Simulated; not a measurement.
Cu (Fm-3m, No. 225): a calculation's starting geometry.

```
Cu
1.0
     3.51764    0.00000    0.00000
     0.00000    3.51764    0.00000
     0.00000    0.00000    3.51764
Cu
4
Direct
  0.00000 0.00000 0.00000
  0.00000 0.50000 0.50000
  0.50000 0.00000 0.50000
  0.50000 0.50000 0.00000
```

Question: What will an integrated-DPC-like image along [111] show? Simulated as the projected potential of neutral atoms (B = 0.5 Å²) blurred by a 0.62 Å probe, the thin-sample limit of integrated differential phase contrast. The display is stretched by a gamma of 0.8; percentages refer to the linear signal. A slight drift was added.

Answer: The columns repeat on a hexagonal net with a repeat of 1.44 Å (plane group p6mm). All columns are alike (Cu). The shortest distance between visible columns is 1.44 Å in projection. Along the beam the structure repeats every 6.09 Å (by the cell; the image doesn't show it).

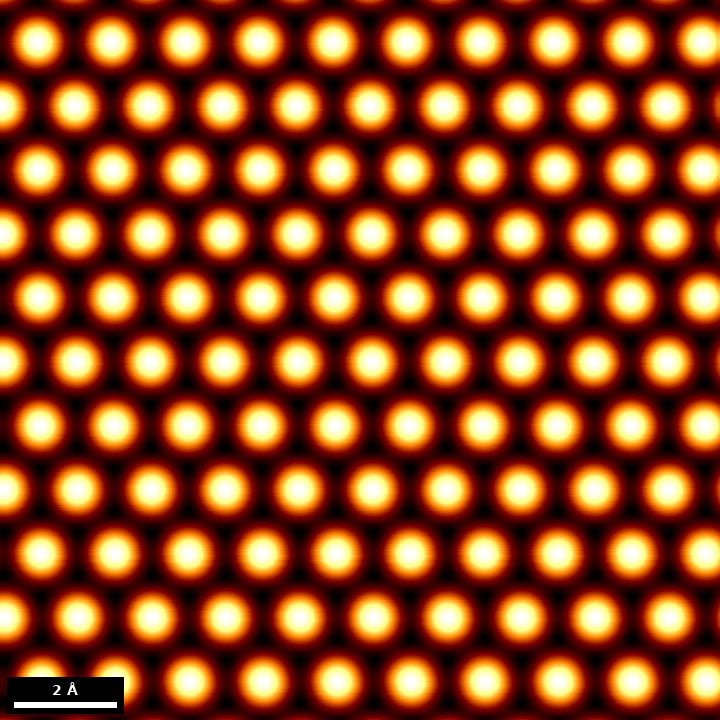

The simulated image.

A run of the calculation behind this took 0.95 s of wall time on 4 threads (processor not recorded). The program was a development build.
